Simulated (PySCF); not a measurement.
**CH₄BrClSi: core binding energies at several levels of theory**

Aim: compute the core binding energies of CH₄BrClSi (`[SiH3][C@H](Cl)Br`) at several levels, and see how far they spread and what each costs.

Computed with PySCF 2.14.0, with density-fitted response routines of our own, on a single molecule in the gas phase. Atoms count from 0, in the outputs and in this text.

### Step 1. Starting geometry

8 atoms, charge 0, multiplicity 1; geometry from: GFN2-xTB. The atoms were then displaced at random by about 0.01 Å, so the start is not that level's minimum.

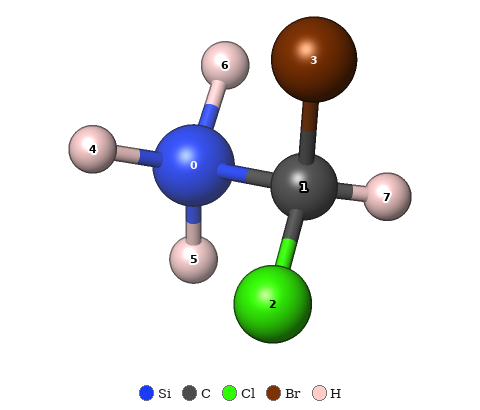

As it starts; silicon blue, carbon dark grey, chlorine green, bromine brown, hydrogen pink, atoms numbered.

### Step 2. Optimising the geometry at PBE0-D3(BJ)/def2-SVP

Job settings and geometry (Å):

```
{"job": {"xc": "PBE0", "basis": "def2-SVP", "d3": "d3bj", "grid": 1, "shake": 0.01, "kind": "geom"}, "charge": 0, "multiplicity": 1}
Si    -0.982270    -0.251270     0.004650
C      0.876550     0.119460    -0.173940
Cl     1.772310    -1.016480     0.840540
Br     1.265830     1.972970     0.367630
H     -1.324790    -0.036620     1.398230
H     -1.191830    -1.599060    -0.445030
H     -1.660170     0.745440    -0.860410
H      1.299500     0.046430    -1.184130
```

Started as:

```bash
$ OMP_NUM_THREADS=1 python probes_run.py task.json out
```

The driver reads the jobs from task.json and runs them one after another.

The log of the run:

```text
step   0  E = -3363.15127969  max force = 0.023579
step   1  E = -3363.15378383  max force = 0.005534
step   2  E = -3363.15398884  max force = 0.001242
step   3  E = -3363.15400379  max force = 0.000302
optimisation converged
```

Run time: 17 s. Hardware: 1 thread of Arm Neoverse V1, shared host; peak memory 0.42 GiB.

Step by step:

| step | energy from step 0 (eV) | largest force component (eV/Å) |
| --- | --- | --- |
| 0 | 0.0000 | 1.2125 |
| 1 | -0.0681 | 0.2846 |
| 2 | -0.0737 | 0.0639 |
| 3 | -0.0741 | 0.0155 |

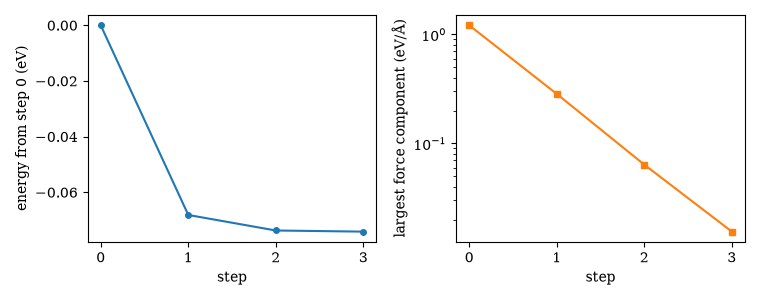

Energy and force, step by step.

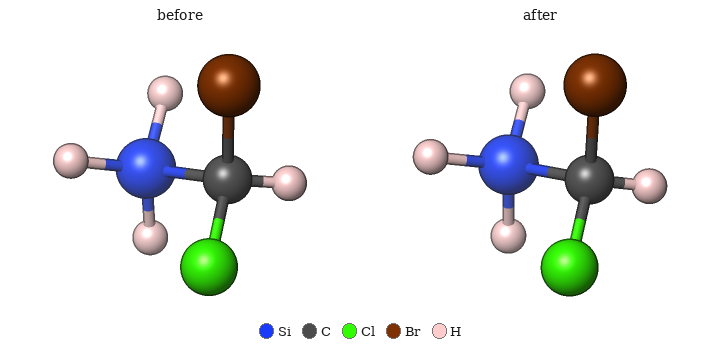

Before and after, at one scale.

Distances of close pairs at the start and the end, largest changes first:

```
  bond  before (Å)  after (Å)  change (Å)
Si0–H5       1.436      1.492      +0.056
Si0–H4       1.451      1.488      +0.037
C1–Br3       1.970      1.946      -0.023
C1–Cl2       1.767      1.777      +0.010
Si0–H6       1.484      1.491      +0.008
Si0–C1       1.904      1.905      +0.001
 C1–H7       1.098      1.098      +0.000
```

The final coordinates are the input of the step that follows.

```
                         at the end point                value
  point group (found at 0.08 Å tolerance)                   C1
rotational constants (GHz, main isotopes)  3.089, 1.771, 1.175
                        dipole moment (D)                 1.46
```

### Step 3. Core-electron binding energies: SCAN, X2C

Job settings and geometry (Å):

```
{"job": {"kind": "xps"}, "charge": 0, "multiplicity": 1}
Si    -0.021360    -0.250405     0.231912
C      1.851494     0.055003     0.069059
Cl     2.737988    -1.083005     1.106742
Br     2.240876     1.908543     0.517735
H     -0.401645    -0.040287     1.654675
H     -0.302379    -1.654308    -0.188544
H     -0.736956     0.703011    -0.664354
H      2.222537    -0.083289    -0.954679
```

Level: delta-SCF UKS SCAN, pcX-2 on the ionised atom, pcseg-1 elsewhere, spin-free X2C.

The log of the run:

```text
ground state, core basis on atom 0 (Si), 139 functions
  cycle   1  E = -3390.73860098  |g| = 2.13e-01
  cycle   2  E = -3390.72998406  |g| = 2.73e-01
  cycle   3  E = -3390.74880911  |g| = 8.69e-02
  cycle   4  E = -3390.75079397  |g| = 2.09e-02
  cycle   5  E = -3390.75090522  |g| = 4.82e-03
  cycle   6  E = -3390.75091126  |g| = 1.23e-03
  cycle   7  E = -3390.75091425  |g| = 3.40e-04
  E(ground) = -3390.88872686 Eh
hole in Si 1s of atom 0
  cycle   1  E = -3321.80386539  |g| = 4.35e+00
  cycle   2  E = -3321.71137436  |g| = 2.20e+00
  cycle   3  E = -3322.39460597  |g| = 8.41e-01
  cycle   4  E = -3322.77108099  |g| = 4.10e-01
  cycle   5  E = -3322.83694251  |g| = 2.21e-01
  cycle   6  E = -3322.86374391  |g| = 3.12e-02
  cycle   7  E = -3322.86422304  |g| = 9.55e-03
  cycle   8  E = -3322.86427336  |g| = 2.39e-03
  cycle   9  E = -3322.86428062  |g| = 1.06e-03
  cycle  10  E = -3322.86427966  |g| = 2.79e-04
  E(ion) = -3323.00893425 Eh   <S^2> = 0.7525   hole on atom = 1.000   binding energy = 1847.103 eV
hole in Si 2p of atom 0
  cycle   1  E = -3386.46218745  |g| = 1.23e+00
  cycle   2  E = -3386.25753989  |g| = 1.14e+00
  cycle   3  E = -3386.72454588  |g| = 3.07e-01
  cycle   4  E = -3386.77282838  |g| = 1.63e-01
  cycle   5  E = -3386.78436554  |g| = 7.08e-02
  cycle   6  E = -3386.78723515  |g| = 8.05e-03
  cycle   7  E = -3386.78726915  |g| = 2.83e-03
  cycle   8  E = -3386.78727367  |g| = 7.62e-04
  cycle   9  E = -3386.78727439  |g| = 4.41e-04
  E(ion) = -3386.93529666 Eh   <S^2> = 0.7527   hole on atom = 1.002   binding energy = 107.578 eV
  2p3/2 = 107.356 eV   2p1/2 = 107.979 eV
ground state, core basis on atom 1 (C), 128 functions
  cycle   1  E = -3390.66348721  |g| = 6.22e-02
  cycle   2  E = -3390.66353256  |g| = 2.41e-02
  cycle   3  E = -3390.66354379  |g| = 2.46e-02
  cycle   4  E = -3390.66370525  |g| = 8.51e-03
  cycle   5  E = -3390.66372584  |g| = 5.61e-04
  cycle   6  E = -3390.66372467  |g| = 9.50e-05
  E(ground) = -3390.84209690 Eh
hole in C 1s of atom 1
  cycle   1  E = -3379.30490906  |g| = 1.52e+00
  cycle   2  E = -3377.57539296  |g| = 2.38e+00
  cycle   3  E = -3379.76527169  |g| = 5.20e-01
  cycle   4  E = -3379.86876038  |g| = 2.43e-01
  cycle   5  E = -3379.89953510  |g| = 3.39e-02
  cycle   6  E = -3379.90004051  |g| = 1.42e-02
  cycle   7  E = -3379.90018775  |g| = 6.70e-03
  cycle   8  E = -3379.90022448  |g| = 2.40e-03
  cycle   9  E = -3379.90023694  |g| = 1.31e-03
  cycle  10  E = -3379.90024200  |g| = 4.71e-04
  E(ion) = -3380.07289042 Eh   <S^2> = 0.7868   hole on atom = 1.000   binding energy = 293.045 eV
ground state, core basis on atom 2 (Cl), 139 functions
  cycle   1  E = -3390.84243564  |g| = 4.87e-01
  cycle   2  E = -3390.84256535  |g| = 5.04e-02
  cycle   3  E = -3390.84241402  |g| = 4.55e-02
  cycle   4  E = -3390.84270862  |g| = 1.54e-02
  cycle   5  E = -3390.84276985  |g| = 3.79e-03
  cycle   6  E = -3390.84277035  |g| = 6.83e-04
  cycle   7  E = -3390.84277241  |g| = 9.97e-05
  E(ground) = -3391.00823837 Eh
hole in Cl 1s of atom 2
  cycle   1  E = -3285.62674274  |g| = 5.47e+00
  cycle   2  E = -3285.14937693  |g| = 2.46e+00
  cycle   3  E = -3285.42120178  |g| = 1.51e+00
  cycle   4  E = -3286.84872746  |g| = 2.22e-01
  cycle   5  E = -3286.85191860  |g| = 2.01e-01
  cycle   6  E = -3286.87274204  |g| = 6.07e-02
  cycle   7  E = -3286.87461193  |g| = 1.09e-02
  cycle   8  E = -3286.87469800  |g| = 2.08e-03
  cycle   9  E = -3286.87469998  |g| = 8.10e-04
  cycle  10  E = -3286.87470129  |g| = 3.13e-04
  E(ion) = -3287.04700202 Eh   <S^2> = 0.7529   hole on atom = 1.000   binding energy = 2828.929 eV
hole in Cl 2p of atom 2
  cycle   1  E = -3382.76195950  |g| = 1.70e+00
  cycle   2  E = -3381.88415749  |g| = 1.67e+00
  cycle   3  E = -3382.82647959  |g| = 7.60e-01
  cycle   4  E = -3383.20328129  |g| = 2.29e-01
  cycle   5  E = -3383.21944916  |g| = 1.48e-01
  cycle   6  E = -3383.23067272  |g| = 1.95e-02
  cycle   7  E = -3383.23084450  |g| = 6.03e-03
  cycle   8  E = -3383.23086770  |g| = 1.48e-03
  cycle   9  E = -3383.23086910  |g| = 4.15e-04
  E(ion) = -3383.40333953 Eh   <S^2> = 0.7523   hole on atom = 1.001   binding energy = 206.940 eV
  2p3/2 = 206.337 eV   2p1/2 = 207.992 eV
```

Wall time 17 s (1 thread of Arm Neoverse V1, shared host); peak memory 0.43 GiB.

Binding energies by hole, beside the orbital energy of the ground state; the difference holds orbital relaxation and, for a density functional, its self-interaction error:

```csv
hole,stands for,environment,ΔSCF (eV; 2p as the shell's mean),−ε (eV),⟨S²⟩
Si1s on Si0,Si0,"silicon bonded to C, 3 H",1847.10,1793.9,0.753
Si2p on Si0,Si0,"silicon bonded to C, 3 H",107.56,96.8,0.753
C1s on C1,C1,sp3 CH bonded to Br and Cl and Si,293.05,276.7,0.787
Cl1s on Cl2,Cl2,chlorine bonded to C,2828.93,2764.0,0.753
Cl2p on Cl2,Cl2,chlorine bonded to C,206.89,193.8,0.752
```

With the spin-orbit splitting: Si0 2p3/2 107.36, 2p1/2 107.98 eV; Cl2 2p3/2 206.34, 2p1/2 207.99 eV. The table gives each 2p level as the mean over the whole 2p shell (two parts 2p3/2, one part 2p1/2), which differs a little from the single hole in the log.

### Step 4. Core-electron binding energies: B3LYP, X2C

The job, as its differences from that of step 3:

```diff
@@ -1,2 +1,2 @@
-{"job": {"kind": "xps"}, "charge": 0, "multiplicity": 1}
+{"job": {"kind": "xps", "xc": "B3LYP"}, "charge": 0, "multiplicity": 1}
 Si    -0.021360    -0.250405     0.231912
```

With the program's defaults for keys left out, this is: delta-SCF UKS B3LYP, pcX-2 on the ionised atom, pcseg-1 elsewhere, spin-free X2C.

The log of the run:

```text
ground state, core basis on atom 0 (Si), 139 functions
  cycle   1  E = -3390.76558902  |g| = 2.87e-01
  cycle   2  E = -3390.72894024  |g| = 4.81e-01
  cycle   3  E = -3390.78896840  |g| = 5.12e-02
  cycle   4  E = -3390.78960331  |g| = 1.58e-02
  cycle   5  E = -3390.78966630  |g| = 3.23e-03
  cycle   6  E = -3390.78966791  |g| = 8.46e-04
  cycle   7  E = -3390.78966744  |g| = 2.01e-04
  E(ground) = -3390.79330483 Eh
hole in Si 1s of atom 0
  cycle   1  E = -3321.88253791  |g| = 4.39e+00
  cycle   2  E = -3322.17219960  |g| = 2.02e+00
  cycle   3  E = -3322.75493661  |g| = 6.02e-01
  cycle   4  E = -3322.91584834  |g| = 2.77e-01
  cycle   5  E = -3322.95159066  |g| = 1.28e-01
  cycle   6  E = -3322.96007763  |g| = 1.44e-02
  cycle   7  E = -3322.96018573  |g| = 3.90e-03
  cycle   8  E = -3322.96019500  |g| = 6.64e-04
  cycle   9  E = -3322.96019653  |g| = 2.82e-04
  E(ion) = -3322.96385651 Eh   <S^2> = 0.7519   hole on atom = 1.000   binding energy = 1845.733 eV
hole in Si 2p of atom 0
  cycle   1  E = -3386.51038671  |g| = 1.22e+00
  cycle   2  E = -3386.49396329  |g| = 9.95e-01
  cycle   3  E = -3386.81314684  |g| = 2.00e-01
  cycle   4  E = -3386.83117181  |g| = 1.15e-01
  cycle   5  E = -3386.83727071  |g| = 4.12e-02
  cycle   6  E = -3386.83819420  |g| = 4.37e-03
  cycle   7  E = -3386.83820427  |g| = 8.16e-04
  cycle   8  E = -3386.83820514  |g| = 4.44e-04
  E(ion) = -3386.84185128 Eh   <S^2> = 0.7527   hole on atom = 1.002   binding energy = 107.525 eV
  2p3/2 = 107.301 eV   2p1/2 = 107.920 eV
ground state, core basis on atom 1 (C), 128 functions
  cycle   1  E = -3390.72731016  |g| = 4.88e-02
  cycle   2  E = -3390.72694403  |g| = 4.72e-02
  cycle   3  E = -3390.72742017  |g| = 2.26e-02
  cycle   4  E = -3390.72754734  |g| = 2.79e-03
  cycle   5  E = -3390.72755177  |g| = 2.43e-04
  E(ground) = -3390.73104183 Eh
hole in C 1s of atom 1
  cycle   1  E = -3379.37445744  |g| = 1.52e+00
  cycle   2  E = -3377.90522999  |g| = 2.30e+00
  cycle   3  E = -3379.87531991  |g| = 4.21e-01
  cycle   4  E = -3379.94522310  |g| = 1.80e-01
  cycle   5  E = -3379.96210946  |g| = 1.67e-02
  cycle   6  E = -3379.96226879  |g| = 4.12e-03
  cycle   7  E = -3379.96228677  |g| = 1.82e-03
  cycle   8  E = -3379.96229320  |g| = 7.58e-04
  cycle   9  E = -3379.96229437  |g| = 3.27e-04
  E(ion) = -3379.96580514 Eh   <S^2> = 0.7684   hole on atom = 1.000   binding energy = 292.937 eV
ground state, core basis on atom 2 (Cl), 139 functions
  cycle   1  E = -3390.90878523  |g| = 2.66e-01
  cycle   2  E = -3390.90870251  |g| = 5.88e-02
  cycle   3  E = -3390.90825262  |g| = 6.31e-02
  cycle   4  E = -3390.90914180  |g| = 1.45e-02
  cycle   5  E = -3390.90919125  |g| = 2.33e-03
  cycle   6  E = -3390.90919433  |g| = 3.11e-04
  E(ground) = -3390.91285514 Eh
hole in Cl 1s of atom 2
  cycle   1  E = -3285.78397441  |g| = 5.52e+00
  cycle   2  E = -3285.80733010  |g| = 2.33e+00
  cycle   3  E = -3286.30980595  |g| = 1.13e+00
  cycle   4  E = -3286.94766273  |g| = 3.88e-01
  cycle   5  E = -3287.00810051  |g| = 2.33e-01
  cycle   6  E = -3287.03539537  |g| = 3.35e-02
  cycle   7  E = -3287.03599934  |g| = 7.58e-03
  cycle   8  E = -3287.03603150  |g| = 1.33e-03
  cycle   9  E = -3287.03603255  |g| = 4.41e-04
  E(ion) = -3287.03964510 Eh   <S^2> = 0.7513   hole on atom = 1.000   binding energy = 2826.534 eV
hole in Cl 2p of atom 2
  cycle   1  E = -3382.84917923  |g| = 1.66e+00
  cycle   2  E = -3382.51620027  |g| = 1.46e+00
  cycle   3  E = -3383.14182366  |g| = 5.20e-01
  cycle   4  E = -3383.29631027  |g| = 1.95e-01
  cycle   5  E = -3383.31247203  |g| = 8.49e-02
  cycle   6  E = -3383.31609950  |g| = 1.07e-02
  cycle   7  E = -3383.31615498  |g| = 2.22e-03
  cycle   8  E = -3383.31615889  |g| = 7.51e-04
  cycle   9  E = -3383.31615883  |g| = 1.87e-04
  E(ion) = -3383.31980247 Eh   <S^2> = 0.7533   hole on atom = 1.001   binding energy = 206.617 eV
  2p3/2 = 205.898 eV   2p1/2 = 207.557 eV
```

Wall time 27 s (1 thread of Arm Neoverse V1, shared host); peak memory 0.58 GiB.

The holes in one table. −ε is the ground-state orbital energy:

| hole | stands for | environment | ΔSCF (eV; 2p as the shell's mean) | −ε (eV) | ⟨S²⟩ |
| --- | --- | --- | --- | --- | --- |
| Si1s on Si0 | Si0 | silicon bonded to C, 3 H | 1845.73 | 1803.4 | 0.752 |
| Si2p on Si0 | Si0 | silicon bonded to C, 3 H | 107.51 | 99.3 | 0.753 |
| C1s on C1 | C1 | sp3 CH bonded to Br and Cl and Si | 292.94 | 280.0 | 0.768 |
| Cl1s on Cl2 | Cl2 | chlorine bonded to C | 2826.53 | 2772.5 | 0.751 |
| Cl2p on Cl2 | Cl2 | chlorine bonded to C | 206.45 | 196.6 | 0.753 |

With the spin-orbit splitting: Si0 2p3/2 107.30, 2p1/2 107.92 eV; Cl2 2p3/2 205.90, 2p1/2 207.56 eV. The table gives each 2p level as the mean over the whole 2p shell (two parts 2p3/2, one part 2p1/2), which differs a little from the single hole in the log.

### Step 5. Core-electron binding energies: PBE0, X2C

The job, as its differences from that of step 4:

```diff
@@ -1,2 +1,2 @@
-{"job": {"kind": "xps", "xc": "B3LYP"}, "charge": 0, "multiplicity": 1}
+{"job": {"kind": "xps", "xc": "PBE0"}, "charge": 0, "multiplicity": 1}
 Si    -0.021360    -0.250405     0.231912
```

Method: delta-SCF UKS PBE0, pcX-2 on the ionised atom, pcseg-1 elsewhere, spin-free X2C.

The log of the run:

```text
ground state, core basis on atom 0 (Si), 139 functions
  cycle   1  E = -3390.06341527  |g| = 3.06e-01
  cycle   2  E = -3390.02438022  |g| = 5.04e-01
  cycle   3  E = -3390.09026101  |g| = 3.70e-02
  cycle   4  E = -3390.09057849  |g| = 1.39e-02
  cycle   5  E = -3390.09062348  |g| = 2.53e-03
  cycle   6  E = -3390.09062725  |g| = 6.61e-04
  cycle   7  E = -3390.09062777  |g| = 1.60e-04
  E(ground) = -3390.09371393 Eh
hole in Si 1s of atom 0
  cycle   1  E = -3321.21468543  |g| = 4.38e+00
  cycle   2  E = -3321.64951670  |g| = 1.88e+00
  cycle   3  E = -3322.15034631  |g| = 5.08e-01
  cycle   4  E = -3322.26366341  |g| = 2.22e-01
  cycle   5  E = -3322.28751411  |g| = 9.51e-02
  cycle   6  E = -3322.29220180  |g| = 1.05e-02
  cycle   7  E = -3322.29226195  |g| = 2.68e-03
  cycle   8  E = -3322.29226638  |g| = 5.13e-04
  cycle   9  E = -3322.29226646  |g| = 2.47e-04
  E(ion) = -3322.29537920 Eh   <S^2> = 0.7520   hole on atom = 1.000   binding energy = 1844.887 eV
hole in Si 2p of atom 0
  cycle   1  E = -3385.82423818  |g| = 1.22e+00
  cycle   2  E = -3385.87054750  |g| = 9.08e-01
  cycle   3  E = -3386.13267442  |g| = 1.73e-01
  cycle   4  E = -3386.14634029  |g| = 9.60e-02
  cycle   5  E = -3386.15064671  |g| = 3.33e-02
  cycle   6  E = -3386.15125189  |g| = 3.34e-03
  cycle   7  E = -3386.15125950  |g| = 7.95e-04
  cycle   8  E = -3386.15125941  |g| = 4.16e-04
  E(ion) = -3386.15435683 Eh   <S^2> = 0.7533   hole on atom = 1.002   binding energy = 107.195 eV
  2p3/2 = 106.972 eV   2p1/2 = 107.588 eV
ground state, core basis on atom 1 (C), 128 functions
  cycle   1  E = -3390.03115311  |g| = 6.27e-02
  cycle   2  E = -3390.03088598  |g| = 4.21e-02
  cycle   3  E = -3390.03109785  |g| = 3.20e-02
  cycle   4  E = -3390.03136377  |g| = 2.05e-03
  cycle   5  E = -3390.03136447  |g| = 1.79e-04
  E(ground) = -3390.03428448 Eh
hole in C 1s of atom 1
  cycle   1  E = -3378.69217444  |g| = 1.52e+00
  cycle   2  E = -3377.44991223  |g| = 2.17e+00
  cycle   3  E = -3379.19817258  |g| = 4.07e-01
  cycle   4  E = -3379.26715753  |g| = 1.53e-01
  cycle   5  E = -3379.27949562  |g| = 1.46e-02
  cycle   6  E = -3379.27963254  |g| = 4.16e-03
  cycle   7  E = -3379.27966111  |g| = 2.11e-03
  cycle   8  E = -3379.27967078  |g| = 9.13e-04
  cycle   9  E = -3379.27967126  |g| = 3.15e-04
  E(ion) = -3379.28256393 Eh   <S^2> = 0.7758   hole on atom = 1.000   binding energy = 292.569 eV
ground state, core basis on atom 2 (Cl), 139 functions
  cycle   1  E = -3390.21180274  |g| = 3.26e-01
  cycle   2  E = -3390.21170614  |g| = 5.22e-02
  cycle   3  E = -3390.21119060  |g| = 6.31e-02
  cycle   4  E = -3390.21213296  |g| = 1.07e-02
  cycle   5  E = -3390.21215799  |g| = 1.56e-03
  cycle   6  E = -3390.21216039  |g| = 2.19e-04
  E(ground) = -3390.21512072 Eh
hole in Cl 1s of atom 2
  cycle   1  E = -3285.10785085  |g| = 5.51e+00
  cycle   2  E = -3285.39723670  |g| = 2.16e+00
  cycle   3  E = -3285.88902382  |g| = 9.24e-01
  cycle   4  E = -3286.28699902  |g| = 3.51e-01
  cycle   5  E = -3286.34426600  |g| = 1.77e-01
  cycle   6  E = -3286.36004259  |g| = 2.53e-02
  cycle   7  E = -3286.36041686  |g| = 5.89e-03
  cycle   8  E = -3286.36043465  |g| = 1.01e-03
  cycle   9  E = -3286.36043540  |g| = 3.68e-04
  E(ion) = -3286.36333239 Eh   <S^2> = 0.7514   hole on atom = 1.000   binding energy = 2825.951 eV
hole in Cl 2p of atom 2
  cycle   1  E = -3382.15793196  |g| = 1.65e+00
  cycle   2  E = -3382.03327542  |g| = 1.30e+00
  cycle   3  E = -3382.51939285  |g| = 4.07e-01
  cycle   4  E = -3382.60991538  |g| = 1.68e-01
  cycle   5  E = -3382.62284619  |g| = 6.37e-02
  cycle   6  E = -3382.62491310  |g| = 7.12e-03
  cycle   7  E = -3382.62494172  |g| = 1.63e-03
  cycle   8  E = -3382.62494226  |g| = 6.23e-04
  cycle   9  E = -3382.62494254  |g| = 1.68e-04
  E(ion) = -3382.62786635 Eh   <S^2> = 0.7539   hole on atom = 1.001   binding energy = 206.460 eV
  2p3/2 = 205.745 eV   2p1/2 = 207.399 eV
```

It took 26 s on 1 thread of Arm Neoverse V1, shared host; peak memory 0.52 GiB.

Binding energies by hole, beside the orbital energy of the ground state; the difference holds orbital relaxation and, for a density functional, its self-interaction error:

```
       hole  stands for                        environment  ΔSCF (eV; 2p as the shell's mean)  −ε (eV)   ⟨S²⟩
Si1s on Si0         Si0           silicon bonded to C, 3 H                            1844.89   1807.2  0.752
Si2p on Si0         Si0           silicon bonded to C, 3 H                             107.18    100.1  0.753
  C1s on C1          C1  sp3 CH bonded to Br and Cl and Si                             292.57    281.6  0.776
Cl1s on Cl2         Cl2               chlorine bonded to C                            2825.95   2777.5  0.751
Cl2p on Cl2         Cl2               chlorine bonded to C                             206.30    197.9  0.754
```

With the spin-orbit splitting: Si0 2p3/2 106.97, 2p1/2 107.59 eV; Cl2 2p3/2 205.75, 2p1/2 207.40 eV. The table gives each 2p level as the mean over the whole 2p shell (two parts 2p3/2, one part 2p1/2), which differs a little from the single hole in the log.

(Part 1 of 3 ends here.)
